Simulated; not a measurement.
Consider CH₅ISnZn.

The calculation's input:

```
crystal:
  periodic: [false, false, false]
  atoms:
    - {symbol: C, position_ang: [-0.546937, -1.819990, 1.639727]}
    - {symbol: I, position_ang: [-3.128072, 0.086704, -1.193300]}
    - {symbol: Sn, position_ang: [-1.950785, 2.385681, 0.158220]}
    - {symbol: Zn, position_ang: [-1.229487, -0.155133, 0.912159]}
    - {symbol: H, position_ang: [-0.046559, -2.408342, 0.853989]}
    - {symbol: H, position_ang: [0.178894, -1.638861, 2.448300]}
    - {symbol: H, position_ang: [-1.369584, -2.429692, 2.046428]}
    - {symbol: H, position_ang: [-0.405360, 1.313506, 0.091316]}
    - {symbol: H, position_ang: [-2.159423, 1.284265, 1.669971]}
basis:
  gaussian:
    orbitals: def2-TZVPD
magnetization:
  spin_polarized: false
  initial_magnetization: 0
hamiltonian:
  xc: pbe0
output:
  forces: true
  orbitals: {seedname: orbitals}
```

Command:

```sh
dft run input.yaml --threads 2 --pin off --max-ram 4350MiB --events-out events.jsonl --progress --plain --runs-dir runs
```

Geometry: r2SCAN-D4/def2-SVP; core potentials replace the inner electrons of I and Sn.

Level of theory: isolated molecule in a Gaussian basis; Kohn-Sham density functional theory, functional PBE0.

Question: What will maps of the electron density and electron localisation function show?

Answer: C–Zn (1.94 Å): ρ at the midpoint is about 0.76 e/Å³; the ELF peaks at about 0.90 in the valence shell of C, 0.7 Å from its nucleus, and is about 0.40 at the midpoint.
Zn–I (2.85 Å): ρ is about 0.29 e/Å³ halfway, with its minimum of 0.24 e/Å³ about 1.2 Å from Zn; the ELF peaks at about 0.70 in the valence shell of I, 1.2 Å from its nucleus, and is about 0.55 at the midpoint.
Sn–I (2.92 Å): the density is about 0.32 e/Å³ at the midpoint; the ELF peaks at about 0.70 in the valence shell of I, 1.2 Å from its nucleus, and drops to about 0.15 between the two atoms.
C–H (1.10 Å): ρ at the midpoint is about 1.9 e/Å³; the ELF climbs to about 1 towards the hydrogen, as it does in any bond to H; a covalent bond by its length.

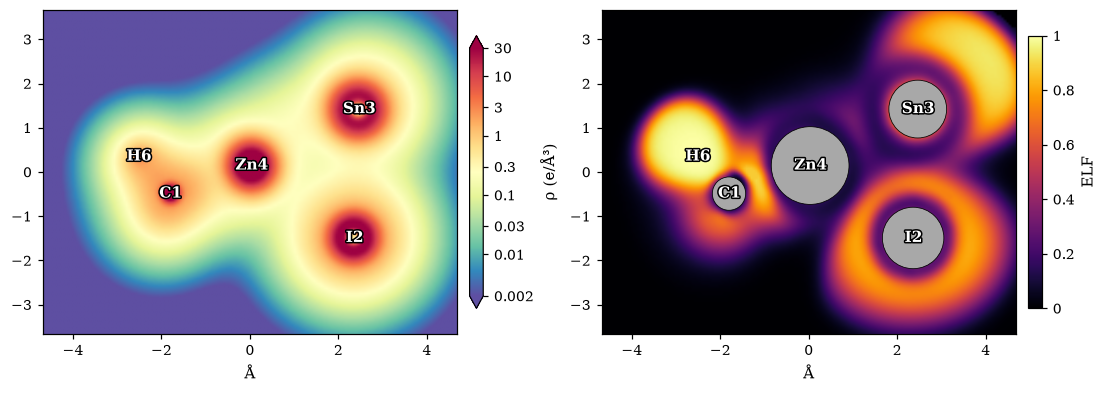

Computed electron density and electron localisation function on the plane of atoms Sn3, I2 and Zn4, in this order. Grey discs cover the atomic cores in the ELF map. 

Run time: the run behind this (9 atoms in its input) took 17 s (wall time) on 2 threads of Arm Neoverse V1. The host was shared, and the program was a development build.
